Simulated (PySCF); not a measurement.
# C$_{5}$H$_{7}$S$_{2}$ (charge +1): NMR shielding calculation

- system: C$_{5}$H$_{7}$S$_{2}$, charge +1, SMILES CCc1cs[cH+]s1
- method: GIAO PBE0/pcSseg-1 NMR shielding, non-relativistic, gas phase (PySCF 2.14.0)

The geometry comes from this level: GFN2-xTB. Figures and captions count atoms from 1; the log counts them from 0 in places.

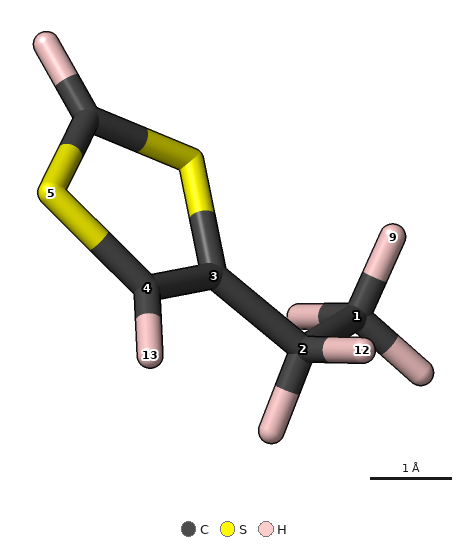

Figure 1. The structure (stick view, seen at a tilt; atoms are numbered from 1 in the order of the input). Bond lengths as drawn: C–C 1.36 to 1.52 Å, C–H 1.08 to 1.09 Å and C–S 1.68 to 1.74 Å.

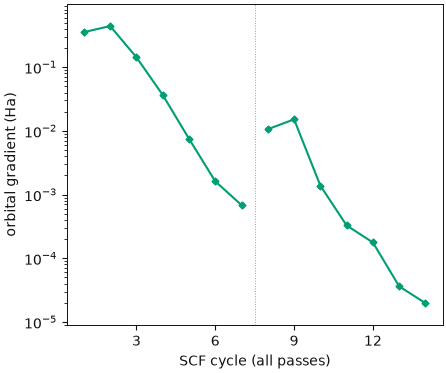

Figure 2. Convergence of the self-consistent field: orbital gradient against the SCF cycle. The dotted line marks the change from a coarse to the final integration grid. The first 7 cycles use a coarse grid, the final grid takes over at cycle 8, and the field converges after 14 cycles in all.

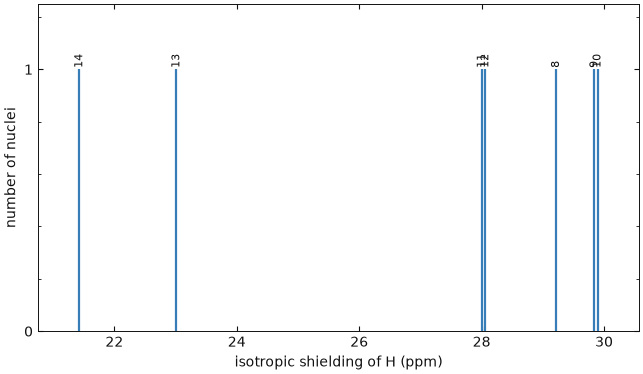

Figure 3. Isotropic shieldings of the hydrogen nuclei in this fixed geometry, labelled by atom number; shielding grows to the right, so chemical shift grows to the left. The least shielded is H14 (21.4 ppm), the most shielded H10 (29.9 ppm).

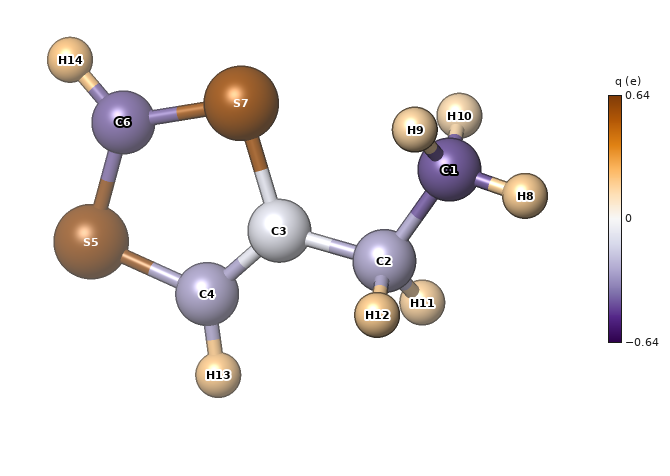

Figure 4. IAO charges, as the colour of each atom (ball-and-stick view, seen at a tilt; atoms are numbered from 1 in the order of the input). By element: C −0.43 to −0.09, S +0.57 to +0.61 and H +0.15 to +0.24 e.

These pictures come from the run below.

## Input
```
{"job": {"kind": "nmr", "xc": "PBE0", "basis": "pcSseg-1"}, "charge": 1, "multiplicity": 1}
C     -1.984214     0.628248     0.380334
C     -1.119390    -0.620907     0.281907
C      0.338532    -0.314824     0.279965
C      1.346851    -1.220549     0.298579
S      2.954253    -0.628914     0.282241
C      2.498486     0.983340     0.246442
S      0.860088     1.342126     0.243029
H     -3.033644     0.348192     0.384126
H     -1.817189     1.287967    -0.469287
H     -1.778494     1.174069     1.299062
H     -1.338546    -1.294694     1.114684
H     -1.362332    -1.165675    -0.635294
H      1.199927    -2.286394     0.324750
H      3.234993     1.767542     0.227320
```

The first line tells a small driver script what to run in PySCF; the rest is the geometry in Å.

Launch command:
```bash
OMP_NUM_THREADS=1 python <driver script> task.json out
```

## Log
```
coarse grid: 13024 points
cycle   1  E = -990.1970501051  dE =  1.480e+00  |g| = 3.543e-01  |ddm| = 3.776e+00
cycle   2  E = -990.1779610295  dE =  1.909e-02  |g| = 4.421e-01  |ddm| = 8.953e-01
cycle   3  E = -990.2266823187  dE = -4.872e-02  |g| = 1.431e-01  |ddm| = 5.169e-01
cycle   4  E = -990.2321007654  dE = -5.418e-03  |g| = 3.671e-02  |ddm| = 1.667e-01
cycle   5  E = -990.2324481006  dE = -3.473e-04  |g| = 7.535e-03  |ddm| = 3.562e-02
cycle   6  E = -990.2324606853  dE = -1.258e-05  |g| = 1.617e-03  |ddm| = 7.845e-03
cycle   7  E = -990.2324612059  dE = -5.206e-07  |g| = 6.851e-04  |ddm| = 1.834e-03
final grid: 117136 points
cycle   8  E = -990.2796624701  dE = -2.341e-05  |g| = 1.063e-02  |ddm| = 3.389e-02
cycle   9  E = -990.2796324541  dE =  3.002e-05  |g| = 1.517e-02  |ddm| = 2.418e-02
cycle  10  E = -990.2796901810  dE = -5.773e-05  |g| = 1.381e-03  |ddm| = 1.556e-02
cycle  11  E = -990.2796906460  dE = -4.650e-07  |g| = 3.278e-04  |ddm| = 1.490e-03
cycle  12  E = -990.2796906689  dE = -2.296e-08  |g| = 1.772e-04  |ddm| = 5.504e-04
cycle  13  E = -990.2796906776  dE = -8.680e-09  |g| = 3.630e-05  |ddm| = 2.023e-04
cycle  14  E = -990.2796906778  dE = -2.233e-10  |g| = 1.978e-05  |ddm| = 4.953e-05
converged SCF energy = -990.2796906778

GIAO shielding tensors (ppm)
atom      isotropic    diamagn.    paramagn.     s11        s22        s33       span
  0 C      168.671     249.194     -80.524    151.637    170.818    183.557     31.920
  1 C      159.033     244.473     -85.440    146.418    157.440    173.240     26.822
  2 C        1.154     266.868    -265.714    -65.066    -22.396     90.925    155.991
  3 C       42.669     255.737    -213.068    -40.911     34.308    134.609    175.520
  4 S       66.738    1054.930    -988.193   -169.317     56.599    312.931    482.248
  5 C       -3.891     267.226    -271.117   -130.005    -26.807    145.139    275.144
  6 S       66.917    1057.176    -990.259   -151.292      9.200    342.841    494.133
  7 H       29.217      26.627       2.590     23.684     26.517     37.450     13.766
  8 H       29.843      29.957      -0.114     25.330     28.771     35.428     10.097
  9 H       29.895      29.428       0.466     25.756     28.430     35.498      9.742
 10 H       28.005      28.910      -0.905     21.723     27.947     34.344     12.622
 11 H       28.062      29.217      -1.155     22.112     27.657     34.418     12.306
 12 H       23.015      30.343      -7.327     18.672     24.357     26.016      7.345
 13 H       21.429      27.900      -6.471     18.874     21.655     23.758      4.884
```

## Key numbers

```json
{"quantity": "outcome", "value": "converged"}
{"quantity": "total energy", "value": "−990.279691 hartree"}
{"quantity": "HOMO", "value": "−12.85 eV"}
{"quantity": "LUMO", "value": "−7.61 eV"}
{"quantity": "isotropic shielding, C", "value": "−3.9 to 168.7 ppm"}
{"quantity": "isotropic shielding, S", "value": "66.7 to 66.9 ppm"}
{"quantity": "isotropic shielding, H", "value": "21.4 to 29.9 ppm"}
{"quantity": "hardware", "value": "1 CPU thread, shared host"}
{"quantity": "wall time", "value": "19 s"}
{"quantity": "peak memory", "value": "0.75 GiB"}
```

Hardware: one thread of Arm Neoverse V1. The machine was shared with other jobs.
